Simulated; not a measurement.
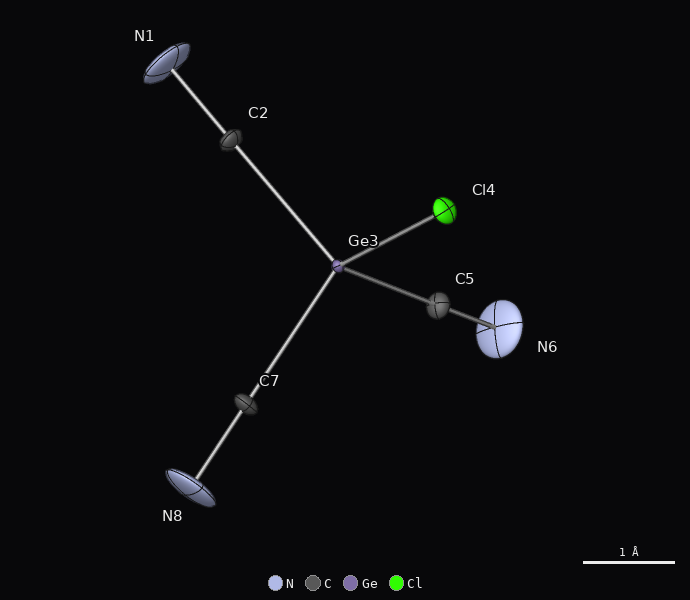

Displacement ellipsoids at the 50 % level, from the internal vibrations of the free molecule (harmonic, no overall translation or rotation; no half-axis is drawn under 0.075 Å). Vibrations computed with RKS PBE0-D4/def2-TZVP. Temperature: 400 K.

Which atom moves most?

Answer. N1, N6, N8, with U_eq = 0.0311 Å².

List U_eq and the three principal root-mean-square amplitudes for each kind of atom.

| atom | U_eq (Å²) | rms amplitudes (Å) |
| --- | --- | --- |
| N1, N6, N8 | 0.0310 | 0.064, 0.204, 0.218 |
| C2, C5, C7 | 0.0074 | 0.061, 0.092, 0.101 |
| Ge3 | 0.0026 | 0.050, 0.050, 0.053 |
| Cl4 | 0.0081 | 0.059, 0.102, 0.102 |

Time and hardware: a run of the PBE0-D4/def2-TZVP vibrational analysis behind this (8 atoms in its input) took 3.9 min of wall time on 4 threads of Arm Neoverse V2. The host was shared, and the program was a development build.
